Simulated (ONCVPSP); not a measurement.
Pseudopotential generation for Au

System: gold (Au, Z = 79), core [Kr] 4d10 4f14, reference valence 5s2 5p6 5d8 (an ion of charge +3), valence charge 19.
Method: ONCV potential, PBE, scalar-relativistic, made with ONCVPSP 4.0.1.

## Input
```
# ATOM AND REFERENCE CONFIGURATION
# atsym  z   nc   nv     iexc    psfile
  Au 79.00   10    3        4      upf
#
#   n    l    f
    1    0    2.00
    2    0    2.00
    2    1    6.00
    3    0    2.00
    3    1    6.00
    3    2   10.00
    4    0    2.00
    4    1    6.00
    4    2   10.00
    4    3   14.00
    5    0    2.00
    5    1    6.00
    5    2    8.00
#
# PSEUDOPOTENTIAL AND OPTIMIZATION
# lmax
    2
#
#   l,   rc,      ep,       ncon, nbas, qcut
    0    1.05    0.00    3    7    6.60
    1    1.60    0.00    3    6    8.10
    2    1.90    0.00    4    9    9.40
#
# LOCAL POTENTIAL
# lloc, lpopt,  rc(5),   dvloc0
    4    5    1.00   -2.00
#
# VANDERBILT-KLEINMAN-BYLANDER PROJECTORs
# l, nproj, debl
    0    2    1.70
    1    3    0.50
    2    2    3.40
#
# MODEL CORE CHARGE
# icmod, fcfact, rcfact
    2    0.65    0.60
#
# LOG DERIVATIVE ANALYSIS
# epsh1, epsh2, depsh
   -7.00    5.00    0.04
#
# OUTPUT GRID
# rlmax, drl
    6.00    0.01
#
# TEST CONFIGURATIONS
# ncnf
    4
# nvcnf
#   n    l    f
    4
    5    0    2.00
    5    1    6.00
    5    2   10.00
    6    0    1.00
#
    3
    5    0    2.00
    5    1    6.00
    5    2   10.00
#
    3
    5    0    2.00
    5    1    6.00
    5    2    9.00
#
    4
    5    0    2.00
    5    1    6.00
    5    2   10.00
    6    0    0.50
#
```

Command:
```bash
oncvpsp.x < Au.dat > Au.out
```

## The program's output (extracts)
```
ONCVPSP  (Optimized Norm-Conservinng Vanderbilt PSeudopotential)
scalar-relativistic version 4.0.1

#   n    l    f        energy (Ha)
    1    0    2.00    -2.9702770E+03
    2    0    2.00    -5.2517380E+02
    2    1    6.00    -4.5411922E+02
    3    0    2.00    -1.2498366E+02
    3    1    6.00    -1.0437852E+02
    3    2   10.00    -8.2392472E+01
    4    0    2.00    -2.8181947E+01
    4    1    6.00    -2.1426871E+01
    4    2   10.00    -1.3323102E+01
    4    3   14.00    -4.3267358E+00
    5    0    2.00    -5.3159918E+00
    5    1    6.00    -3.5161866E+00
    5    2    8.00    -1.4930647E+00

Reference configufation results
  iterations    21
  all-electron total energy (Ha)   -1.90095003D+04

Begin loop to  construct optimized pseudo wave functions
and semi-local pseudopoentials for all angular momenta

WARNING wellstate: negative energy specified for n= 6 l=  0
WARNING scattering state with energy  0.25000000
WARNING will be used for the first projector

   Wellstate for l =  0  n =  8
     eigenvalue =   0.2500
     asymptotic potential =   0.7500
     half-point radius =  4.8577

Calculating optimized projector #   1

 for l=   0

    Fraction of norm inside rc  0.696296
    Optimizing pswf for qcut=   6.59 a_B^-1,  ecut=  21.72 Ha
    Residual kinetic energy error=  1.95D-02 Ha

    Energy error per electron        Cutoff
         Ha          eV             Ha
         0.01000     0.27211       35.51
         0.00100     0.02721      124.44

Calculating optimized projector #   2

 for l=   0

    Fraction of norm inside rc  0.013421
    Optimizing pswf for qcut=   6.59 a_B^-1,  ecut=  21.72 Ha
    Residual kinetic energy error=  2.84D-03 Ha

    Energy error per electron        Cutoff
         Ha          eV             Ha
         0.01000     0.27211       16.85
         0.00100     0.02721       26.85
         0.00010     0.00272       79.26
         0.00001     0.00027      139.06

WARNING wellstate: negative energy specified for n= 6 l=  1
WARNING scattering state with energy  0.25000000
WARNING will be used for the first projector

   Wellstate for l =  1  n =  7
     eigenvalue =   0.2500
     asymptotic potential =   0.7500
     half-point radius =  2.7671

   Wellstate for l =  1  n =  8
     eigenvalue =   0.7500
     asymptotic potential =   1.2500
     half-point radius =  4.4256

Calculating optimized projector #   1

 for l=   1

    Fraction of norm inside rc  0.922208
    Optimizing pswf for qcut=   8.10 a_B^-1,  ecut=  32.78 Ha
    Residual kinetic energy error=  3.17D-06 Ha

    Energy error per electron        Cutoff
         Ha          eV             Ha
         0.01000     0.27211       11.77
         0.00100     0.02721       14.68
         0.00010     0.00272       24.58
         0.00001     0.00027       29.70

Calculating optimized projector #   2

 for l=   1

    Fraction of norm inside rc  0.035750
    Optimizing pswf for qcut=   8.10 a_B^-1,  ecut=  32.78 Ha
    Residual kinetic energy error=  2.96D-06 Ha

    Energy error per electron        Cutoff
         Ha          eV             Ha
         0.01000     0.27211        9.50
         0.00100     0.02721       13.00
         0.00010     0.00272       24.33
         0.00001     0.00027       30.03

Calculating optimized projector #   3

 for l=   1

    Fraction of norm inside rc  0.034979
    Optimizing pswf for qcut=   8.10 a_B^-1,  ecut=  32.78 Ha
    Residual kinetic energy error=  3.50D-06 Ha

    Energy error per electron        Cutoff
         Ha          eV             Ha
         0.01000     0.27211        9.79
         0.00100     0.02721       13.36
         0.00010     0.00272       24.90
         0.00001     0.00027       30.51

   Wellstate for l =  2  n =  8
     eigenvalue =   1.9069
     asymptotic potential =   2.4069
     half-point radius =  3.9311

Calculating optimized projector #   1

 for l=   2

    Fraction of norm inside rc  0.823341
    Optimizing pswf for qcut=   9.40 a_B^-1,  ecut=  44.16 Ha
    Residual kinetic energy error=  2.73D-09 Ha

    Energy error per electron        Cutoff
         Ha          eV             Ha
         0.01000     0.27211       17.39
         0.00100     0.02721       22.76
         0.00010     0.00272       27.65
         0.00001     0.00027       32.04

Calculating optimized projector #   2

 for l=   2

    Fraction of norm inside rc  0.063111
    Optimizing pswf for qcut=   9.40 a_B^-1,  ecut=  44.16 Ha
    Residual kinetic energy error=  1.87D-09 Ha

    Energy error per electron        Cutoff
         Ha          eV             Ha
         0.01000     0.27211       15.35
         0.00100     0.02721       20.69
         0.00010     0.00272       25.50
         0.00001     0.00027       29.54

Construct Vanderbilt / Kleinmman-Bylander projectors

B matrix Hermiticity error, ll=   0
   1   2    6.9375E-04

  Orthonormal projector coefficients  2.6130E+01  6.0514E+00

B matrix Hermiticity error, ll=   1
   1   2   -4.2080E-04
   1   3    4.5689E-04
   2   3    1.5393E-05

  Orthonormal projector coefficients  1.8461E+01  4.6713E+00  6.4277E-01

B matrix Hermiticity error, ll=   2
   1   2    2.8853E-04

  Orthonormal projector coefficients  9.3449E+00  1.0352E+00

Model core correction analysis
  based on d2Exc/dn_idn_j

d2excae - all-electron derivatives

   -3.030430D-02   -2.616812D-02   -1.501659D-02
   -2.616818D-02   -2.567597D-02   -1.843400D-02
   -1.501661D-02   -1.843397D-02   -2.095647D-02

d2excps - pseudofunction derivatives with no core correction

   -4.404240D-02   -3.594618D-02   -1.898197D-02
   -3.594703D-02   -3.177530D-02   -2.061472D-02
   -1.898245D-02   -2.061478D-02   -2.197973D-02

rms 2nd derivative error    7.142861E-03

amplitude prefactor, scale prefactor
   16.2006    1.1130

d2excps - pseudofunction derivatives with core correction

   -2.894026D-02   -2.546087D-02   -1.613029D-02
   -2.546097D-02   -2.441540D-02   -1.866389D-02
   -1.613037D-02   -1.866384D-02   -2.157684D-02

rms 2nd derivative error    9.080717E-04

Pseudoatom total energy -135.321882

Diagnostic tests using Vanderbilt-Kleinman-Bylander pseudopotentials
  1 or more projectors used as specified by nproj input data

   l    rcore       rmatch      e in        delta e   norm test  slope test

   0   1.0550770   1.0871114  -5.3159918   0.0003429   1.0002787   1.0004709
   0   1.0550770   1.0871114   0.2500000  -0.0000928   1.0012969   1.0012969

   1   1.6037727   1.6524667  -3.5161866   0.0000062   1.0002404   1.0002472
   1   1.6037727   1.6524667   0.2500000   0.0001109   1.0003827   1.0003827
   1   1.6037727   1.6524667   0.7500000   0.0001318   1.0003814   1.0003814

   2   1.9075865   1.9655050  -1.4930647  -0.0000019   1.0000997   1.0001148
   2   1.9075865   1.9655050   1.9069353   0.0000762   1.0002528   1.0002528

 Testing for bound ghosts
   n   l    E NL Schr. Eq   E Basis Diag.   E Cutoff

   1   0       -5.315649       -5.315669    169.19

   2   1       -3.516180       -3.516183     87.19

   3   2       -1.493067       -1.493034    122.04

 Testing for highly-localized positive-energy ghosts
       l    <radius>/rc     E Basis Diag.   E Cutoff

       0        0.259861        3.051890    169.19  WARNING - GHOST(+)

       1        0.828370       15.457689     87.19  WARNING - GHOST(+)

Test configuration 0

   n   l     f        eae           eps        diff
   1   0  2.0000-2970.27701397
   2   0  2.0000 -525.17380356
   2   1  6.0000 -454.11921575
   3   0  2.0000 -124.98366221
   3   1  6.0000 -104.37851569
   3   2 10.0000  -82.39247151
   4   0  2.0000  -28.18194718
   4   1  6.0000  -21.42687137
   4   2 10.0000  -13.32310224
   4   3 14.0000   -4.32673582
   5   0  2.0000   -5.31599183   -5.31564893    3.43D-04
   5   1  6.0000   -3.51618655   -3.51618031    6.24D-06
   5   2  8.0000   -1.49306472   -1.49306658   -1.85D-06

    Total energies and differences
      AE_ref= -1.90095003D+04  AE_tst= -1.90095003D+04  dif=  0.00D+00
      PS_ref= -1.35321882D+02  PS_tst= -1.35321882D+02  dif=  2.27D-13
      PSP excitation error= -2.27D-13

Test configuration 1

   n   l     f        eae           eps        diff
   1   0  2.0000-2968.92589778
   2   0  2.0000 -523.82239757
   2   1  6.0000 -452.76777819
   3   0  2.0000 -123.63495332
   3   1  6.0000 -103.02982059
   3   2 10.0000  -81.04334170
   4   0  2.0000  -26.83501075
   4   1  6.0000  -20.08010982
   4   2 10.0000  -11.97652401
   4   3 14.0000   -2.98117312
   5   0  2.0000   -3.98249004   -3.98182548    6.65D-04
   5   1  6.0000   -2.19696170   -2.19643742    5.24D-04
   5   2 10.0000   -0.25273410   -0.25273210    2.01D-06
   6   0  1.0000   -0.21176012   -0.21190020   -1.40D-04

    Total energies and differences
      AE_ref= -1.90095003D+04  AE_tst= -1.90118705D+04  dif= -2.37D+00
      PS_ref= -1.35321882D+02  PS_tst= -1.37692658D+02  dif= -2.37D+00
      PSP excitation error=  6.36D-04

Test configuration 2

   n   l     f        eae           eps        diff
   1   0  2.0000-2969.23845579
   2   0  2.0000 -524.13205489
   2   1  6.0000 -453.07748944
   3   0  2.0000 -123.94533868
   3   1  6.0000 -103.34021348
   3   2 10.0000  -81.35347159
   4   0  2.0000  -27.14592613
   4   1  6.0000  -20.39101133
   4   2 10.0000  -12.28732625
   4   3 14.0000   -3.29206627
   5   0  2.0000   -4.29519845   -4.29518539    1.31D-05
   5   1  6.0000   -2.51159431   -2.51133209    2.62D-04
   5   2 10.0000   -0.56330305   -0.56327591    2.71D-05

    Total energies and differences
      AE_ref= -1.90095003D+04  AE_tst= -1.90115247D+04  dif= -2.02D+00
      PS_ref= -1.35321882D+02  PS_tst= -1.37346563D+02  dif= -2.02D+00
      PSP excitation error=  3.08D-04

Test configuration 3

   n   l     f        eae           eps        diff
   1   0  2.0000-2969.72618425
   2   0  2.0000 -524.62115712
   2   1  6.0000 -453.56656093
   3   0  2.0000 -124.43344283
   3   1  6.0000 -103.82830940
   3   2 10.0000  -81.84179869
   4   0  2.0000  -27.63340372
   4   1  6.0000  -20.87845512
   4   2 10.0000  -12.77477372
   4   3 14.0000   -3.77917787
   5   0  2.0000   -4.77767282   -4.77741009    2.63D-04
   5   1  6.0000   -2.98759060   -2.98729565    2.95D-04
   5   2  9.0000   -1.00452237   -1.00446979    5.26D-05

    Total energies and differences
      AE_ref= -1.90095003D+04  AE_tst= -1.90107453D+04  dif= -1.24D+00
      PS_ref= -1.35321882D+02  PS_tst= -1.36567100D+02  dif= -1.25D+00
      PSP excitation error=  2.43D-04

Test configuration 4

   n   l     f        eae           eps        diff
   1   0  2.0000-2969.07622822
   2   0  2.0000 -523.97139902
   2   1  6.0000 -452.91680360
   3   0  2.0000 -123.78431992
   3   1  6.0000 -103.17919078
   3   2 10.0000  -81.19258655
   4   0  2.0000  -26.98464246
   4   1  6.0000  -20.22973741
   4   2 10.0000  -12.12610851
   4   3 14.0000   -3.13081005
   5   0  2.0000   -4.13307867   -4.13271157    3.67D-04
   5   1  6.0000   -2.34855762   -2.34815076    4.07D-04
   5   2 10.0000   -0.40282954   -0.40281973    9.81D-06
   6   0  0.5000   -0.34454475   -0.34473617   -1.91D-04

    Total energies and differences
      AE_ref= -1.90095003D+04  AE_tst= -1.90117318D+04  dif= -2.23D+00
      PS_ref= -1.35321882D+02  PS_tst= -1.37553877D+02  dif= -2.23D+00
      PSP excitation error=  4.96D-04
```

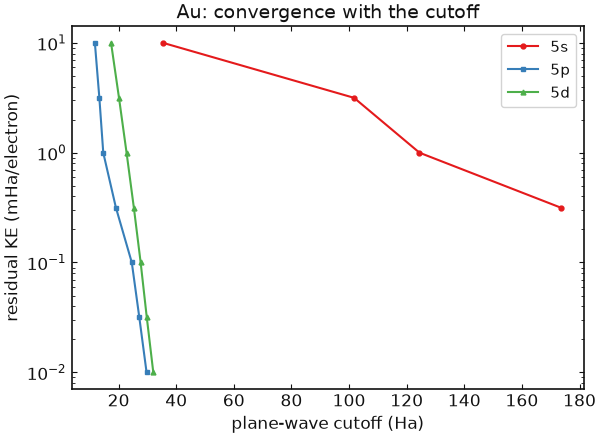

Fig. 1: Residual kinetic energy of the pseudo-waves (the first of each channel, and further valence shells) beyond the plane-wave cutoff, as the generator prints it.

- Cutoffs for 1 mHa per electron: 5s: 124 Ha; 5d: 23 Ha; 5p: 15 Ha.
- Hardest wave at 1 mHa per electron: 5s, with rc = 1.05 bohr and qcut = 6.6 1/bohr. The optimisation minimises, but can't always remove, the kinetic energy above qcut²/2 = 21.8 Ha, and a larger rc would as a rule soften the wave at some cost in transferability.
- Cutoffs for the occupied states: 124 Ha for 1 mHa and more than the generator's table reaches for 0.1 mHa per electron. The first is set by 5s.

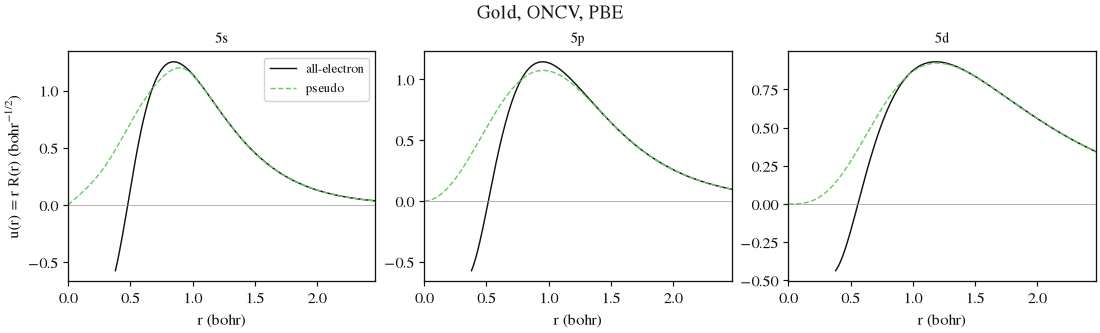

Fig. 2: Pseudo-waves (dashed) against the all-electron radial functions (solid). The innermost oscillations of some all-electron curves aren't drawn. Reference configuration 5s2 5p6 5d8.

- Matching radii: 5s at 1.05 bohr; 5p at 1.60 bohr; 5d at 1.90 bohr. The curves merge smoothly, so the plot gives these only roughly.
- Nodes of the pseudo-waves: 5s has no node; 5p has no node; 5d has no node.

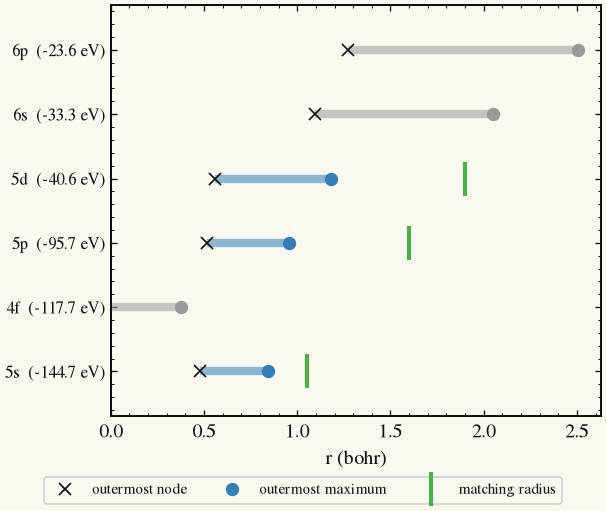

Fig. 3: Outer shells of the all-electron reference atom: each bar runs from the outermost node (or the nucleus) to the outermost maximum of u(r); the tick is the radius chosen for the pseudo-wave. Shells without a tick have no pseudo-wave of their own. Levels, nodes and maxima are from ld1.x, scalar-relativistic.

- Radii against the shells: 5s: 1.05 bohr, outside the maximum; 5p: 1.60 bohr, outside the maximum; 5d: 1.90 bohr, outside the maximum.

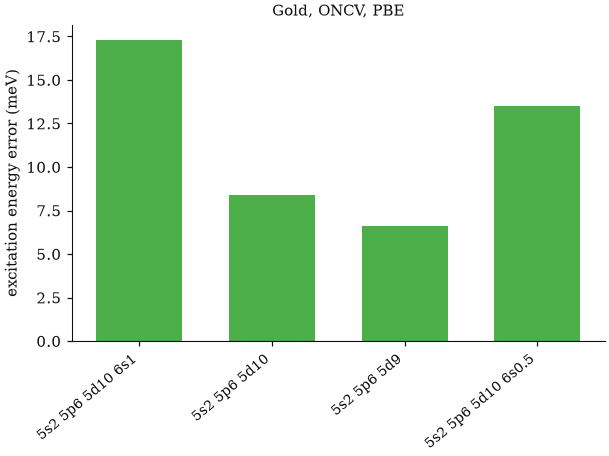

Fig. 4: Errors, all-electron minus pseudo, of the energies of valence configurations relative to the unpolarised reference 5s2 5p6 5d8.

- Worst configuration: 5s2 5p6 5d10 6s1 (neutral): the error is +17 meV on an all-electron energy of -64.49 eV relative to the reference, or 0.027 %.
- Configurations within 10 meV and within 50 meV: 2 and 4 of 4.

## Results in brief

- outcome: generated, with a spurious state above the valence levels
- cutoffs needed: 124 Ha and more than the generator's table reaches (the cutoffs at which the residual kinetic energy of the hardest occupied pseudo-wave falls to 1 and 0.1 mHa per electron)
- ghost test: no bound ghost flagged; GHOST(+) flagged for s at 83.0 eV (flags above 300 eV left out)
- largest excitation error: +17 meV (all-electron minus pseudo) for 5s2 5p6 5d10 6s1, out of 4 test configurations
- rms error of d²Exc/dni dnj: 7.14 mHa without and 0.91 mHa with the model core
- clearest signs, in the scattering phases, of states that the all-electron atom lacks: s near 3.1 Ha
- range over which the phases arctan(r R′/R) at the test radius agree within 0.05 rad (a looser test near the poles than one of phase shifts): s: up to about 3.0 Ha; p: over the whole range computed; d: over the whole range computed; f: not judged, local potential alone
- hardware: 1 CPU thread, shared host
- wall time: 6.3 s

## Notes

The scattering phases show an s state near 3.1 Ha, 8.4 Ha above the channel's reference energy, that the all-electron atom lacks; it spoils states at that energy. Warnings of the program, in the generation or the tests: wellstate: negative energy specified for n= 6 l= 0; wellstate: negative energy specified for n= 6 l= 1.
